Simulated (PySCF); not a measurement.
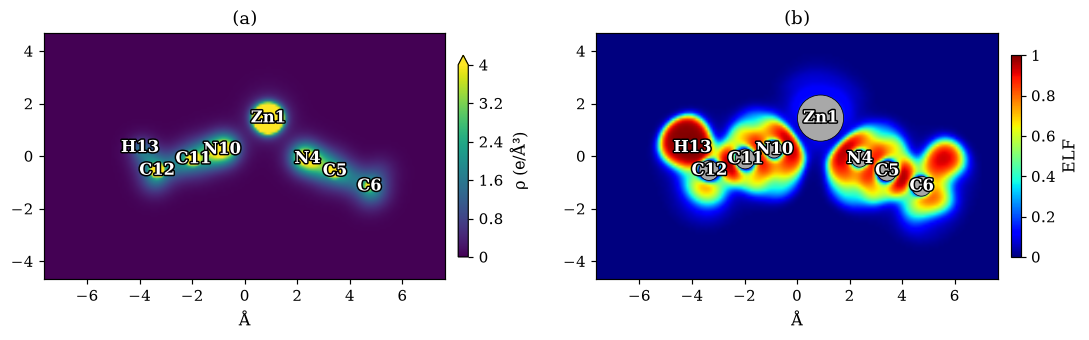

Figure. C4H6Cl2N2Zn (SMILES CC#[N]->[Zn]([Cl])([Cl])<-[N]#CC). (a) total electron density; (b) electron localisation function on the plane of atoms Zn1, N10 and C11. Grey discs cover the atomic cores in the ELF map.

Geometry: PBE0-D3(BJ)/def2-SVP.

Theory: PySCF, B3LYP/def2-SVPD, SCF density, gas phase.

```yaml
atoms:
  - { symbol: Zn, position_ang: [1.1115, 0.0679, 1.1483] }
  - { symbol: Cl, position_ang: [0.5609, -0.0616, 3.2502] }
  - { symbol: Cl, position_ang: [2.9319, 0.3868, -0.0148] }
  - { symbol: N, position_ang: [-0.1010, 1.6086, 0.2695] }
  - { symbol: C, position_ang: [-0.3495, 2.6725, -0.0970] }
  - { symbol: C, position_ang: [-0.6311, 4.0099, -0.5719] }
  - { symbol: H, position_ang: [0.2123, 4.6698, -0.3216] }
  - { symbol: H, position_ang: [-1.5445, 4.3966, -0.0987] }
  - { symbol: H, position_ang: [-0.7634, 3.9982, -1.6631] }
  - { symbol: N, position_ang: [0.2212, -1.6554, 0.2491] }
  - { symbol: C, position_ang: [-0.0440, -2.7361, -0.0490] }
  - { symbol: C, position_ang: [-0.3522, -4.0951, -0.4396] }
  - { symbol: H, position_ang: [0.3938, -4.7786, -0.0093] }
  - { symbol: H, position_ang: [-0.3291, -4.1834, -1.5350] }
  - { symbol: H, position_ang: [-1.3495, -4.3763, -0.0731] }
```

Q: Describe what can be read from this map.

A: The section cuts through Zn, N, C and H sites. C–N (1.15 Å): the density is about 3.5 e/Å³ at the midpoint; the ELF peaks at about 0.85 between the atoms: a short, multiple covalent bond. C–C (1.45 Å): the density is about 1.8 e/Å³ at the midpoint; the ELF peaks at about 0.95 between the atoms (localised, covalent bonding). Zn–N (2.14 Å): the density is about 0.39 e/Å³ at the midpoint; the ELF peaks at about 0.95 in the valence shell of N, 0.6 Å from its nucleus, and is about 0.15 at the midpoint. C–H (1.10 Å): ρ at the midpoint is about 1.9 e/Å³; the ELF climbs to about 1 towards the hydrogen, as it does in any bond to H: a covalent bond by its length.

Timing: the TDDFT B3LYP/def2-SVPD run behind this (15 atoms in its input) took 94 s of wall time on one thread of Arm Neoverse V1, with a peak memory of 1.2 GiB. The host was shared with other jobs, which can slow a run.
